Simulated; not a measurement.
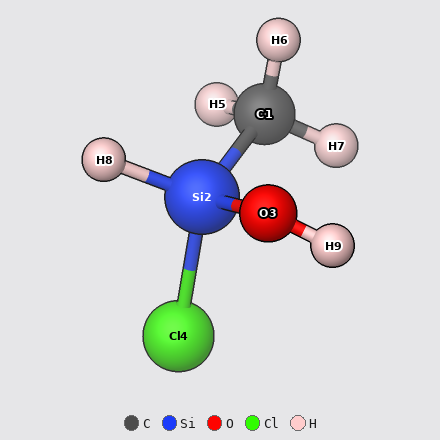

The system is CH₅ClOSi (SMILES C[SiH](O)Cl) with the probe F-; the picture shows it without the atoms that are moved over the map. The probe is moved over a plane parallel to the molecule's main plane, 4.21 Å above it. Coordinates scanned: (1) x of the probe's F atom; (2) y of the probe's F atom. Nothing is relaxed (molecule and probe rigid). Grid: 11 × 11 points. All energies are given in kcal/mol relative to the lowest grid point. Theory: RKS B3LYP-D4/def2-SVPD.

Range: x of the probe's F atom from −3.25 to 3.25 Å; y of the probe's F atom from −3.25 to 3.25 Å.

### What will the energy surface look like?

The lowest grid point is at x of the probe's F atom = 0.65 Å, y of the probe's F atom = 0.00 Å [nearest 1 H at 2.37 Å]. No other kind of well shows on this grid. The highest grid point, x of the probe's F atom = −3.25 Å, y of the probe's F atom = −3.25 Å, lies 9.2 kcal/mol above the lowest. Fitted over the points near the minimum, the curvatures are about 0.085 and 0.11 eV/Å² along the soft and the stiff direction.

```
y of the probe's F atom ↓, x of the probe's F atom →  −3.25  −2.60  −1.95  −1.30  −0.65  0.00  0.65  1.30  1.95  2.60  3.25
                                                3.25    7.8    7.2    6.4    5.6    4.6   3.9   3.4   3.2   3.3   3.5   3.9
                                                2.60    7.9    7.2    6.2    5.1    4.0   3.1   2.6   2.4   2.6   3.0   3.5
                                                1.95    8.0    7.2    6.0    4.6    3.3   2.2   1.7   1.7   2.0   2.6   3.2
                                                1.30    8.1    7.1    5.8    4.1    2.5   1.3   0.8   1.0   1.6   2.3   3.0
                                                0.65    8.2    7.1    5.6    3.8    1.9   0.6   0.2   0.6   1.4   2.2   3.1
                                                0.00    8.3    7.3    5.7    3.7    1.7   0.3   0.0   0.6   1.6   2.6   3.4
                                               −0.65    8.5    7.5    6.1    4.2    2.3   1.0   0.8   1.5   2.4   3.3   4.1
                                               −1.30    8.7    7.9    6.7    5.3    3.8   2.8   2.6   3.0   3.7   4.4   4.9
                                               −1.95    8.9    8.3    7.5    6.5    5.5   4.8   4.7   4.8   5.2   5.6   5.8
                                               −2.60    9.1    8.7    8.2    7.6    7.0   6.6   6.4   6.4   6.5   6.6   6.6
                                               −3.25    9.2    9.0    8.7    8.4    8.1   7.8   7.7   7.6   7.5   7.3   7.2
```

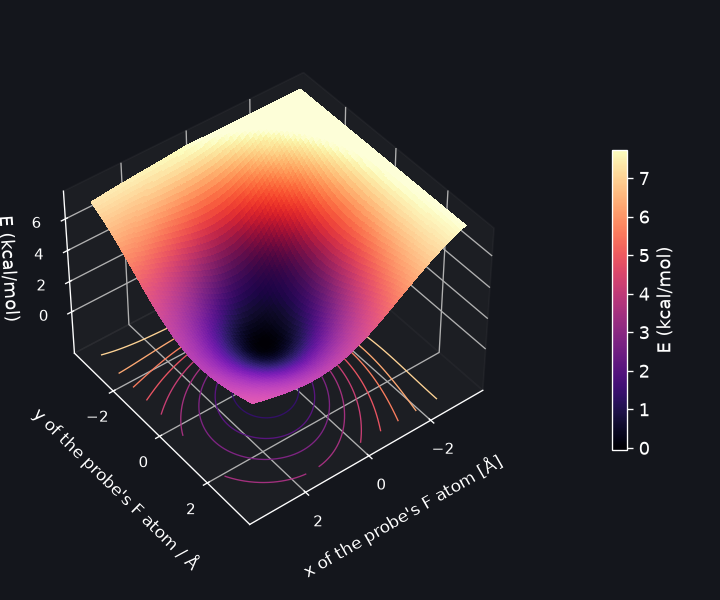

In the figure: a relief with its contours projected below, any walls above the top of the colour scale cut off. Between grid points the surface is interpolated.

The whole map (121 points run) took 40 min on 1 thread of Arm Neoverse N1 (shared host).
